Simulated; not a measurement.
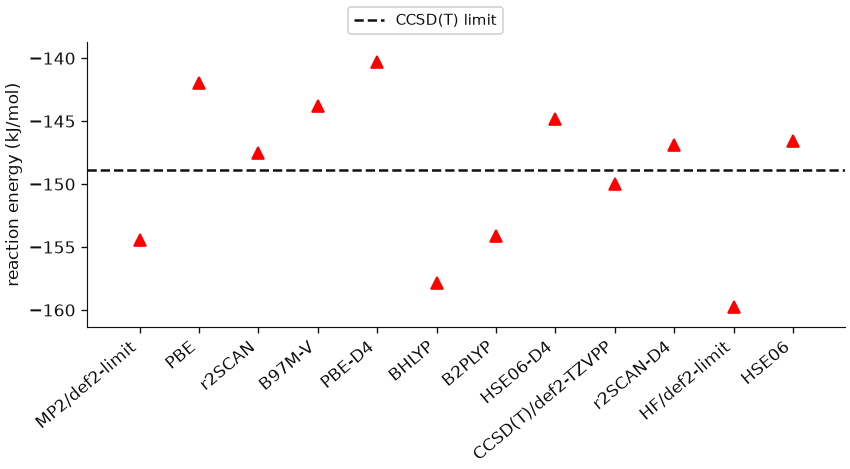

Electronic reaction energy of CH₆B₃Cl (BB(C)BCl) + CH₅N (CN) → CH₅BClN (CNBCl) + CH₆B₂ (BBC) (SMILES in brackets) at several levels (functionals in def2-TZVPP unless a basis is named), isolated molecules at PBE0-D4 triple-zeta geometries, minima by their frequencies, no zero-point or thermal terms. The line is frozen-core CCSD(T) at the basis limit (MP2 extrapolated from triple and quadruple zeta, plus CCSD(T) less MP2 in a smaller set). B2PLYP holds a correlation term that converges slowly with the basis, so part of the distance to the limit is basis error. No dispersion term is added to PBE, r2SCAN, BHLYP, B2PLYP and HSE06. The distance of CCSD(T)/def2-TZVPP to the limit includes basis error.

Which level comes closest to the line (CCSD(T) limit), and which misses most?

Answer. Closest CCSD(T)/def2-TZVPP (−150.0 kJ/mol), against −148.9 kJ/mol; farthest HF/def2-limit (−159.8 kJ/mol).

Give the values.

Answer.
```csv
level,kJ/mol,less CCSD(T) limit
MP2/def2-limit,−154.4,−5.5
PBE,−142.0,6.9
r2SCAN,−147.5,1.4
B97M-V,−143.8,5.1
PBE-D4,−140.3,8.6
BHLYP,−157.8,−8.9
B2PLYP,−154.1,−5.2
HSE06-D4,−144.9,4.0
CCSD(T)/def2-TZVPP,−150.0,−1.1
r2SCAN-D4,−146.9,2.0
HF/def2-limit,−159.8,−10.9
HSE06,−146.6,2.3
CCSD(T) limit,−148.9,0.0
```

Known limits of this run: one conformer of each flexible molecule.
